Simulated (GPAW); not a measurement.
# Eigenchannels: Na chain with one Ti atom in line

The transmission of a Na chain with one Ti atom in line is taken apart here into eigenchannels, independent ways through the junction (PBE in GPAW, DZP basis). They are numbered by size at each energy, so that one number can stand for different waves at different energies. The atoms stand where they were built, without relaxation. Both spins are treated alike.

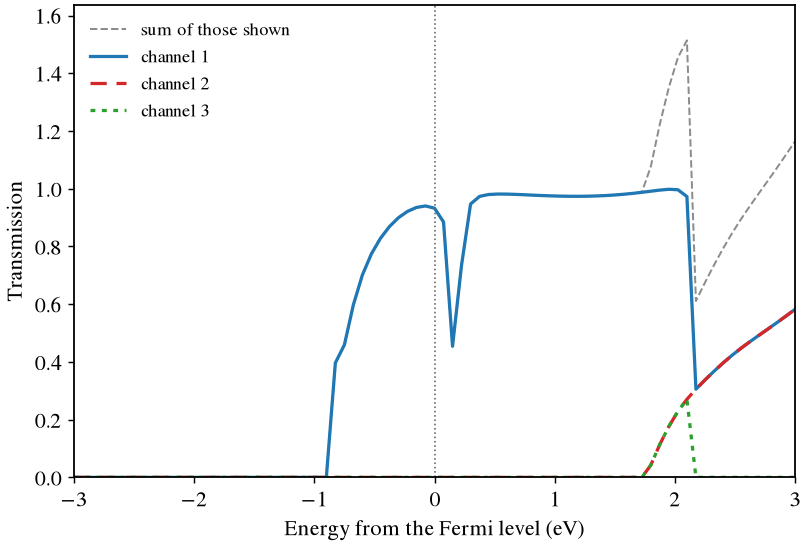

At the Fermi level channel 1, channel 2 and channel 3 pass 0.93, 0.00 and 0.00 of an electron wave for each spin; at low temperature practically all the current takes one of them. In this window channel 2 passes more than a tenth only from 1.88 eV on. The leads are straight, evenly spaced chains, which a free chain of such atoms needn't be.

Unless a measurement is named, the values are calculated.

Cost of the run (GPAW, transmission, PBE, LCAO, Na12Ti, 13 atoms, k-mesh 1×1×2, basis dzp, transverse mesh 1×1): 98 s of wall time on 1 thread of Arm Neoverse V2, shared host.
